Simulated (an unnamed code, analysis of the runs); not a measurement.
# linear Te chain: one bond drawn out, part 3 of 4

How fast does the current decay across a gap in a linear Te chain?

unnamed code; DFT RPBE, plane waves, PAW; relaxation of a chain's period (the session's first sound run).

So far, conductance of the junction (G₀): step 4 (the open system, stretch of the bond -0.2 Å) 2.95; step 5 (stretch of the bond 0.3 Å) 2.84.

## (7) The open system, stretch of the bond 0.7 Å

This step: DFT RPBE, plane waves, PAW; transmission of a junction in a chain (unnamed code).

The bond is now opened by 0.7 Å, the other bonds kept.

The cell differs from the one that the last finished run ended in (c 33.555 → 33.955 Å).

input.yaml

```yaml
crystal:
  lattice:
    - [7.5, 0.0, 0.0]
    - [0.0, 7.5, 0.0]
    - [0.0, 0.0, 33.9553794528]
  atoms:
    - { symbol: Te, position: [0.5, 0.5, 0.0] }
    - { symbol: Te, position: [0.5, 0.5, 0.081615392] }
    - { symbol: Te, position: [0.5, 0.5, 0.163230785] }
    - { symbol: Te, position: [0.5, 0.5, 0.244846177] }
    - { symbol: Te, position: [0.5, 0.5, 0.32646157] }
    - { symbol: Te, position: [0.5, 0.5, 0.408076962] }
    - { symbol: Te, position: [0.5, 0.5, 0.510307645] }
    - { symbol: Te, position: [0.5, 0.5, 0.591923038] }
    - { symbol: Te, position: [0.5, 0.5, 0.67353843] }
    - { symbol: Te, position: [0.5, 0.5, 0.755153823] }
    - { symbol: Te, position: [0.5, 0.5, 0.836769215] }
    - { symbol: Te, position: [0.5, 0.5, 0.918384608] }
kpoints:
  mp_grid: { grid: [1, 1, 4] }
scf:
  occupations: { method: fermi_dirac, width: 0.05 }
hamiltonian:
  xc: rpbe
output:
  transmission:
    e_range: [-2, 2]
    de: 0.035
    kmesh: [1, 1]
    reduced_basis: true
    leads: [[11, 0]]
  dos: { projected: true, e_range: [-4, 3] }
  write_potential: true
  write_density: true
  volumetric_format: npy
```

Command:

```bash
$ dft run input.yaml --threads 4 --pin off --max-ram 8192MiB --backend cpu --events-out ev --progress --plain --runs-dir out
```

Numbers of over 12 decimals in the logs are rounded to 6 here.

What it wrote:

```text
[...]
Crystal: 12 atoms, lattice volume = 1909.990 Å³
Basis set: ecut = 420 eV, 37393 PW (Γ)
Bands: 116, of which v1, the nominal top of the filled ones, is band 96 counted from 1 (95 counted from 0)
Symmetry: 16 space group operations
[...]
k-points: 3 of 4
[...]
basis      : 497 plane waves across, 43 finite elements along
  points     : 1, standing for a mesh of 1 x 1
[...]
filled         : 18.9 meV over the level at which it is neutral
    channels       : 3.000000e0 a spin
[...]
junction   : crystal 0 to crystal 0, -0.69 to 30.50 Å
    transmission   : 2.104445e0 a spin
[...]
conductance    : 2.8905e14 S/m² at 300 K (2.8903e14 on every other energy)
[...]
resistance     : 1.0397e-3 Ω µm² beyond half of each lead's own
[key lines of the parts left out:]
SCF converged after 9 iterations
Free energy (F): -83859.798161 eV
Fermi energy:    -2.265731 eV
```

Wall time 40 s (4 threads of Intel Xeon 6975P-C (Granite Rapids), shared host); peak memory 3.3 GiB.

The conductance is 2.10 G₀, with 3 channels a spin open in the lead. The conductance is 0.74 times that of the last run that gave one. The lead's Hamiltonian steps by 61.4 meV, which the program calls too much for a lead.

## (8) Transmission between the leads, stretch of the bond 1.2 Å

The bond is now opened by 1.2 Å, the other bonds kept.

The cell differs from the one that the last finished run ended in (c 33.955 → 34.455 Å).

input.yaml, the sections that differ from step 7:

```yaml
crystal:
  lattice:
    - [7.5, 0.0, 0.0]
    - [0.0, 7.5, 0.0]
    - [0.0, 0.0, 34.4553794528]
  atoms:
    - { symbol: Te, position: [0.5, 0.5, 0.0] }
    - { symbol: Te, position: [0.5, 0.5, 0.080431029] }
    - { symbol: Te, position: [0.5, 0.5, 0.160862058] }
    - { symbol: Te, position: [0.5, 0.5, 0.241293087] }
    - { symbol: Te, position: [0.5, 0.5, 0.321724116] }
    - { symbol: Te, position: [0.5, 0.5, 0.402155145] }
    - { symbol: Te, position: [0.5, 0.5, 0.517413827] }
    - { symbol: Te, position: [0.5, 0.5, 0.597844855] }
    - { symbol: Te, position: [0.5, 0.5, 0.678275884] }
    - { symbol: Te, position: [0.5, 0.5, 0.758706913] }
    - { symbol: Te, position: [0.5, 0.5, 0.839137942] }
    - { symbol: Te, position: [0.5, 0.5, 0.919568971] }
# kpoints, scf, hamiltonian, output: as in step 7
```

What it wrote:

```text
[...]
Crystal: 12 atoms, lattice volume = 1938.115 Å³
Basis set: ecut = 420 eV, 37923 PW (Γ)
Bands: 116, of which v1, the nominal top of the filled ones, is band 96 counted from 1 (95 counted from 0)
Symmetry: 16 space group operations
[...]
k-points: 3 of 4
[...]
basis      : 497 plane waves across, 43 finite elements along
  points     : 1, standing for a mesh of 1 x 1
[...]
filled         : 29.3 meV over the level at which it is neutral
    channels       : 3.000000e0 a spin
[...]
junction   : crystal 0 to crystal 0, -0.69 to 31.00 Å
    transmission   : 9.149926e-1 a spin
[...]
conductance    : 1.2526e14 S/m² at 300 K (1.2525e14 on every other energy)
[...]
resistance     : 5.5633e-3 Ω µm² beyond half of each lead's own
[key lines of the parts left out:]
SCF converged after 9 iterations
Free energy (F): -83859.663261 eV
Fermi energy:    -2.305279 eV
```

It took 41 s on 4 threads; peak memory 3.4 GiB.

The conductance is 0.909 G₀, with 3 channels a spin open in the lead. The conductance is 0.43 times that of the last run that gave one. The lead's Hamiltonian steps by 82.7 meV, which the program calls too much for a lead. The largest term of the program's error estimate is 12 %.

## (9) Transmission between the leads, stretch of the bond 1.8 Å

The bond is now opened by 1.8 Å, the other bonds kept.

The cell differs from the one that the last finished run ended in (c 34.455 → 35.055 Å).

input.yaml

```yaml
crystal:
  lattice:
    - [7.5, 0.0, 0.0]
    - [0.0, 7.5, 0.0]
    - [0.0, 0.0, 35.0553794528]
  atoms:
    - { symbol: Te, position: [0.5, 0.5, 0.0] }
    - { symbol: Te, position: [0.5, 0.5, 0.079054389] }
    - { symbol: Te, position: [0.5, 0.5, 0.158108779] }
    - { symbol: Te, position: [0.5, 0.5, 0.237163168] }
    - { symbol: Te, position: [0.5, 0.5, 0.316217558] }
    - { symbol: Te, position: [0.5, 0.5, 0.395271947] }
    - { symbol: Te, position: [0.5, 0.5, 0.525673663] }
    - { symbol: Te, position: [0.5, 0.5, 0.604728053] }
    - { symbol: Te, position: [0.5, 0.5, 0.683782442] }
    - { symbol: Te, position: [0.5, 0.5, 0.762836832] }
    - { symbol: Te, position: [0.5, 0.5, 0.841891221] }
    - { symbol: Te, position: [0.5, 0.5, 0.920945611] }
kpoints:
  mp_grid: { grid: [1, 1, 4] }
scf:
  occupations: { method: fermi_dirac, width: 0.05 }
hamiltonian:
  xc: rpbe
output:
  transmission:
    e_range: [-2, 2]
    de: 0.035
    kmesh: [1, 1]
    reduced_basis: true
    leads: [[11, 0]]
  dos: { projected: true, e_range: [-4, 3] }
  write_potential: true
  write_density: true
  volumetric_format: npy
  elf: true
```

What it wrote:

```text
[...]
Crystal: 12 atoms, lattice volume = 1971.865 Å³
Basis set: ecut = 420 eV, 38589 PW (Γ)
Bands: 116, of which v1, the nominal top of the filled ones, is band 96 counted from 1 (95 counted from 0)
Symmetry: 16 space group operations
[...]
k-points: 3 of 4
[...]
basis      : 497 plane waves across, 44 finite elements along
  points     : 1, standing for a mesh of 1 x 1
[...]
filled         : 32.7 meV over the level at which it is neutral
    channels       : 3.000000e0 a spin
[...]
junction   : crystal 0 to crystal 0, -0.69 to 31.60 Å
    transmission   : 2.264140e-1 a spin
[...]
conductance    : 3.0990e13 S/m² at 300 K (3.0990e13 on every other energy)
[...]
resistance     : 2.9848e-2 Ω µm² beyond half of each lead's own
[key lines of the parts left out:]
SCF converged after 9 iterations
Free energy (F): -83859.618145 eV
Fermi energy:    -2.348507 eV
```

Run time: 30 s. Hardware: 4 threads; peak memory 3.4 GiB.

The conductance is 0.225 G₀, with 3 channels a spin open in the lead. The conductance is 0.25 times that of the last run that gave one. The lead's Hamiltonian steps by 89.9 meV, which the program calls too much for a lead. The largest term of the program's error estimate is 17 %.

## (10) Conductance and thermopower from T(E)

This step: Landauer integrals over the computed T(E), interpolated linearly between its energies (analysis of the runs above).

Numbers from this step:

```yaml
conductance_at_300_k_interpolated_from_t_e: 0.2247 G₀
thermopower_at_300_k: -6.412 μV/K
lorenz_number_over_l0: 0.9634
```

T(E) held rigid; rough near sharp steps of T(E). Table of conductance at 300 K by shift of the leads' level:

```csv
shift of the leads' level (eV),conductance at 300 K (G₀)
-1.50,0.0567
-1.25,0.0660
-1.00,0.0793
-0.75,0.0949
-0.50,0.113
-0.25,0.152
0.00,0.225
0.25,0.192
0.50,0.142
0.75,0.116
1.00,0.120
1.25,0.129
1.50,0.137
```

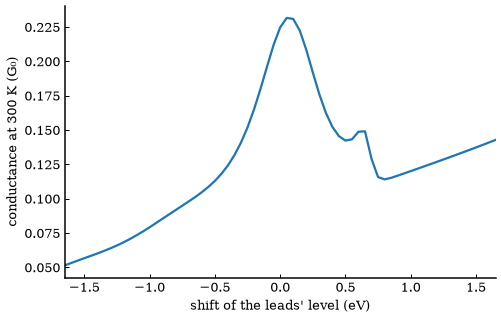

Conductance at 300 K against shift of the leads' level.

T(E) held rigid; rough near sharp steps of T(E). Thermopower at 300 K against shift of the leads' level:

```csv
shift of the leads' level (eV),thermopower at 300 K (μV/K)
-1.50,-4.43
-1.25,-4.82
-1.00,-5.64
-0.75,-4.83
-0.50,-6.17
-0.25,-11.7
0.00,-6.41
0.25,12.4
0.50,1.30
0.75,8.19
1.00,-2.03
1.25,-1.96
1.50,-1.92
```

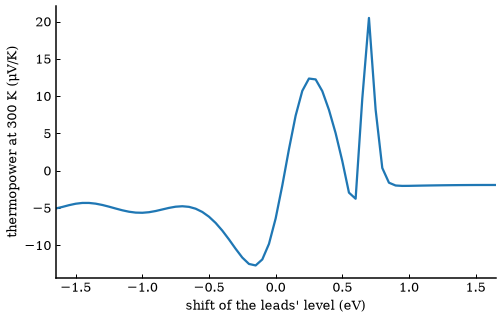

Thermopower at 300 K against shift of the leads' level.

The two levels move by half the bias each and T(E) is held rigid. Current from the zero-bias T(E) against bias:

```csv
bias (V),current from the zero-bias T(E) (μA)
0.000,0
0.100,1.73
0.200,3.42
0.300,5.03
0.400,6.54
0.500,7.93
0.600,9.21
0.700,10.4
0.800,11.5
0.900,12.5
1.000,13.5
1.100,14.5
1.200,15.5
1.300,16.5
1.400,17.4
1.500,18.3
1.600,19.1
1.700,19.9
1.800,20.6
1.900,21.4
2.000,22.2
```

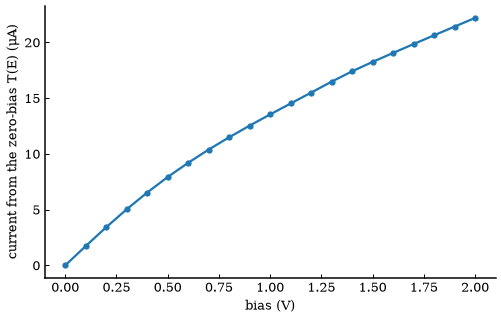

Current from the zero-bias T(E), plotted against bias.

The thermopower is -6.41 μV/K. The Lorenz ratio is 0.96, where the Wiedemann-Franz law gives 1. Moving the level by up to 0.1 eV either way gives -12 to 2.9 μV/K.

## (11) Transmission between the leads, stretch of the bond 2.5 Å

This step: DFT RPBE, plane waves, PAW; transmission of a junction in a chain (unnamed code).

The bond is now opened by 2.5 Å, the other bonds kept.

The cell differs from the one that the last finished run ended in (c 35.055 → 35.755 Å).

input.yaml

```yaml
crystal:
  lattice:
    - [7.5, 0.0, 0.0]
    - [0.0, 7.5, 0.0]
    - [0.0, 0.0, 35.7553794528]
  atoms:
    - { symbol: Te, position: [0.5, 0.5, 0.0] }
    - { symbol: Te, position: [0.5, 0.5, 0.077506704] }
    - { symbol: Te, position: [0.5, 0.5, 0.155013409] }
    - { symbol: Te, position: [0.5, 0.5, 0.232520113] }
    - { symbol: Te, position: [0.5, 0.5, 0.310026817] }
    - { symbol: Te, position: [0.5, 0.5, 0.387533521] }
    - { symbol: Te, position: [0.5, 0.5, 0.534959774] }
    - { symbol: Te, position: [0.5, 0.5, 0.612466479] }
    - { symbol: Te, position: [0.5, 0.5, 0.689973183] }
    - { symbol: Te, position: [0.5, 0.5, 0.767479887] }
    - { symbol: Te, position: [0.5, 0.5, 0.844986591] }
    - { symbol: Te, position: [0.5, 0.5, 0.922493296] }
kpoints:
  mp_grid: { grid: [1, 1, 4] }
scf:
  occupations: { method: fermi_dirac, width: 0.05 }
hamiltonian:
  xc: rpbe
output:
  transmission:
    e_range: [-2, 2]
    de: 0.035
    kmesh: [1, 1]
    reduced_basis: true
    leads: [[11, 0]]
  dos: { projected: true, e_range: [-4, 3] }
  write_potential: true
  write_density: true
  volumetric_format: npy
```

What it wrote:

```text
[...]
Crystal: 12 atoms, lattice volume = 2011.240 Å³
Basis set: ecut = 420 eV, 39287 PW (Γ)
Bands: 116, of which v1, the nominal top of the filled ones, is band 96 counted from 1 (95 counted from 0)
Symmetry: 16 space group operations
[...]
k-points: 3 of 4
[...]
basis      : 497 plane waves across, 45 finite elements along
  points     : 1, standing for a mesh of 1 x 1
[...]
filled         : 33.1 meV over the level at which it is neutral
    channels       : 3.000000e0 a spin
[...]
junction   : crystal 0 to crystal 0, -0.69 to 32.30 Å
    transmission   : 4.045008e-2 a spin
[...]
conductance    : 5.5479e12 S/m² at 300 K (5.5488e12 on every other energy)
[...]
resistance     : 1.7783e-1 Ω µm² beyond half of each lead's own
[key lines of the parts left out:]
SCF converged after 9 iterations
Free energy (F): -83859.606617 eV
Fermi energy:    -2.399186 eV
```

Run time: 30 s. Hardware: 4 threads; peak memory 3.5 GiB.

The conductance is 0.0403 G₀, with 3 channels a spin open in the lead. The conductance is 0.18 times that of the last run that gave one. The lead's Hamiltonian steps by 91.4 meV, which the program calls too much for a lead. The largest term of the program's error estimate is 19 %.

## (12) Transmission, stretch of the bond 3.3 Å

The bond is now opened by 3.3 Å, the other bonds kept.

The cell differs from the one that the last finished run ended in (c 35.755 → 36.555 Å).

input.yaml, the sections that differ from step 11:

```yaml
crystal:
  lattice:
    - [7.5, 0.0, 0.0]
    - [0.0, 7.5, 0.0]
    - [0.0, 0.0, 36.5553794528]
  atoms:
    - { symbol: Te, position: [0.5, 0.5, 0.0] }
    - { symbol: Te, position: [0.5, 0.5, 0.075810501] }
    - { symbol: Te, position: [0.5, 0.5, 0.151621001] }
    - { symbol: Te, position: [0.5, 0.5, 0.227431502] }
    - { symbol: Te, position: [0.5, 0.5, 0.303242003] }
    - { symbol: Te, position: [0.5, 0.5, 0.379052504] }
    - { symbol: Te, position: [0.5, 0.5, 0.545136996] }
    - { symbol: Te, position: [0.5, 0.5, 0.620947496] }
    - { symbol: Te, position: [0.5, 0.5, 0.696757997] }
    - { symbol: Te, position: [0.5, 0.5, 0.772568498] }
    - { symbol: Te, position: [0.5, 0.5, 0.848378999] }
    - { symbol: Te, position: [0.5, 0.5, 0.924189499] }
# kpoints, scf, hamiltonian, output: as in step 11
```

What it wrote:

```text
[...]
Crystal: 12 atoms, lattice volume = 2056.240 Å³
Basis set: ecut = 420 eV, 40179 PW (Γ)
Bands: 116, of which v1, the nominal top of the filled ones, is band 96 counted from 1 (95 counted from 0)
Symmetry: 16 space group operations
[...]
k-points: 3 of 4
[...]
basis      : 497 plane waves across, 46 finite elements along
  points     : 1, standing for a mesh of 1 x 1
[...]
filled         : 33.1 meV over the level at which it is neutral
    channels       : 3.000000e0 a spin
[...]
junction   : crystal 0 to crystal 0, -0.69 to 33.10 Å
    transmission   : 5.829943e-3 a spin
[...]
conductance    : 8.0199e11 S/m² at 300 K (8.0227e11 on every other energy)
[...]
resistance     : 1.2445e0 Ω µm² beyond half of each lead's own
[key lines of the parts left out:]
SCF converged after 9 iterations
Free energy (F): -83859.600318 eV
Fermi energy:    -2.455917 eV
```

It took 34 s on 4 threads; peak memory 3.5 GiB.

The conductance is 0.00582 G₀, with 3 channels a spin open in the lead. The conductance is 0.14 times that of the last run that gave one. The lead's Hamiltonian steps by 91.6 meV, which the program calls too much for a lead. The largest term of the program's error estimate is 21 %.

## (13) The open system, stretch of the bond 4.2 Å

The bond is now opened by 4.2 Å, the other bonds kept.

The cell differs from the one that the last finished run ended in (c 36.555 → 37.455 Å).

input.yaml, the sections that differ from step 12:

```yaml
crystal:
  lattice:
    - [7.5, 0.0, 0.0]
    - [0.0, 7.5, 0.0]
    - [0.0, 0.0, 37.4553794528]
  atoms:
    - { symbol: Te, position: [0.5, 0.5, 0.0] }
    - { symbol: Te, position: [0.5, 0.5, 0.073988881] }
    - { symbol: Te, position: [0.5, 0.5, 0.147977762] }
    - { symbol: Te, position: [0.5, 0.5, 0.221966644] }
    - { symbol: Te, position: [0.5, 0.5, 0.295955525] }
    - { symbol: Te, position: [0.5, 0.5, 0.369944406] }
    - { symbol: Te, position: [0.5, 0.5, 0.556066713] }
    - { symbol: Te, position: [0.5, 0.5, 0.630055594] }
    - { symbol: Te, position: [0.5, 0.5, 0.704044475] }
    - { symbol: Te, position: [0.5, 0.5, 0.778033356] }
    - { symbol: Te, position: [0.5, 0.5, 0.852022238] }
    - { symbol: Te, position: [0.5, 0.5, 0.926011119] }
# kpoints, scf, hamiltonian, output: as in step 12
```

What it wrote:

```text
[...]
Crystal: 12 atoms, lattice volume = 2106.865 Å³
Basis set: ecut = 420 eV, 41189 PW (Γ)
Bands: 116, of which v1, the nominal top of the filled ones, is band 96 counted from 1 (95 counted from 0)
Symmetry: 16 space group operations
[...]
k-points: 3 of 4
[...]
basis      : 497 plane waves across, 47 finite elements along
  points     : 1, standing for a mesh of 1 x 1
[...]
filled         : 32.9 meV over the level at which it is neutral
    channels       : 3.000000e0 a spin
[...]
junction   : crystal 0 to crystal 0, -0.69 to 34.00 Å
    transmission   : 6.353316e-4 a spin
[...]
conductance    : 8.7677e10 S/m² at 300 K (8.7726e10 on every other energy)
[...]
resistance     : 1.1403e1 Ω µm² beyond half of each lead's own
[key lines of the parts left out:]
SCF converged after 9 iterations
Free energy (F): -83859.597080 eV
Fermi energy:    -2.517163 eV
```

The job ended after 36 s (4 threads; peak memory 3.6 GiB; 2.2 min of CPU time).

The conductance is 6.4e-4 G₀, with 3 channels a spin open in the lead. The conductance is 0.11 times that of the last run that gave one. The lead's Hamiltonian steps by 91.6 meV, which the program calls too much for a lead. The largest term of the program's error estimate is 23 %.

## (14) Side by side

Times are for 4 threads of Intel Xeon 6975P-C (Granite Rapids), shared host. The runs compared:

```csv
no.,stretch of the bond (Å),conductance at 300 K (G₀),time,memory (GiB)
1,-0.2,2.947,32 s,3.2
2,0.3,2.845,40 s,3.3
3,0.7,2.098,40 s,3.3
4,1.2,0.9094,41 s,3.4
5,1.8,0.2250,30 s,3.4
6,2.5,0.04028,30 s,3.5
7,3.3,0.005822,34 s,3.5
8,4.2,6.37e-4,36 s,3.6
```

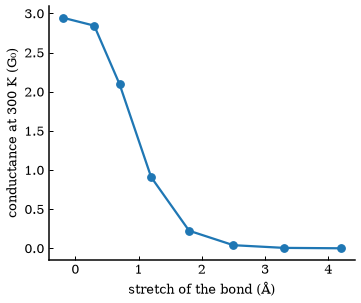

The series as plots.

The runs together. Transmission against energy, zero at the Fermi level:

```csv
energy (eV),-0.2,0.3,1.2,1.8,3.3,4.2
-2.000,2.41,1.41,0.199,0.0409,7.4e-4,6.4e-5
-1.510,2.78,2.15,0.265,0.0564,0.00116,1.1e-4
-0.985,2.86,2.52,0.366,0.0802,0.00185,1.9e-4
-0.495,2.90,2.68,0.498,0.113,0.00291,3.1e-4
-0.005,2.95,2.85,0.915,0.226,0.00583,6.4e-4
0.065,2.95,2.85,0.942,0.236,0.00622,6.9e-4
0.485,2.89,2.63,0.522,0.141,0.00572,7.9e-4
0.660,2.80,2.53,0.641,0.181,0.00720,0.00100
1.010,0.966,0.926,0.346,0.120,0.00746,0.00125
1.500,0.965,0.926,0.362,0.137,0.0110,0.00211
```

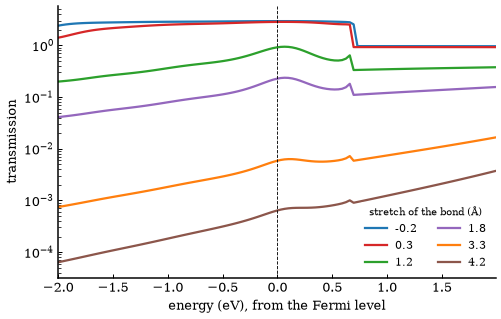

Transmission against energy.

## (15) The trend

This step: exponential fit of the tunnelling conductance (analysis of the runs above).

A straight line through the logarithm tests for exponential decay.

The conductance of the junction by stretch of one bond:

```csv
stretch of one bond (Å),conductance of the junction (G₀)
1.800,0.225
2.500,0.0403
3.300,0.00582
4.200,6.4e-4
```

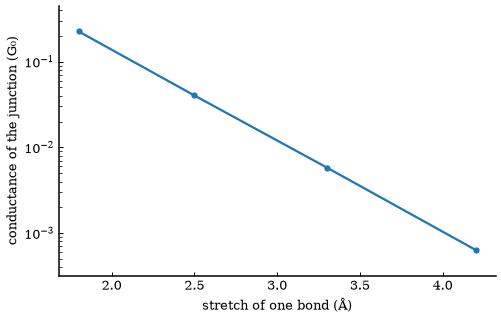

Conductance of the junction, plotted against stretch of one bond.

Least-squares line through the logarithm of the conductance of the junction (ln values against stretch of one bond). The fit:

```csv
slope,intercept,r.m.s. residual,points
-2.442,2.902,0.007421,4
```

By hand, from the two widest gaps: β = ln(0.00582 / 6.4e-4) / 0.9 Å = 2.46 per Å. With G ∝ exp(−2κd), κ = 1.230 Å⁻¹, and a flat barrier of ħ²κ²/2m = 3.81 eV·Å² × κ² = 5.76 eV would give it.

(Continued in part 4 of 4.)

[Logs are printed without paths, hosts, clocks, repeated set-up lines and the standing remarks that a program may print on its own settings, such as how far it seeks lower states.]

[Hosts, paths, dates, database ids (printed as entryN), source tags and the programs' standing remarks are cut or masked in the printed files.]
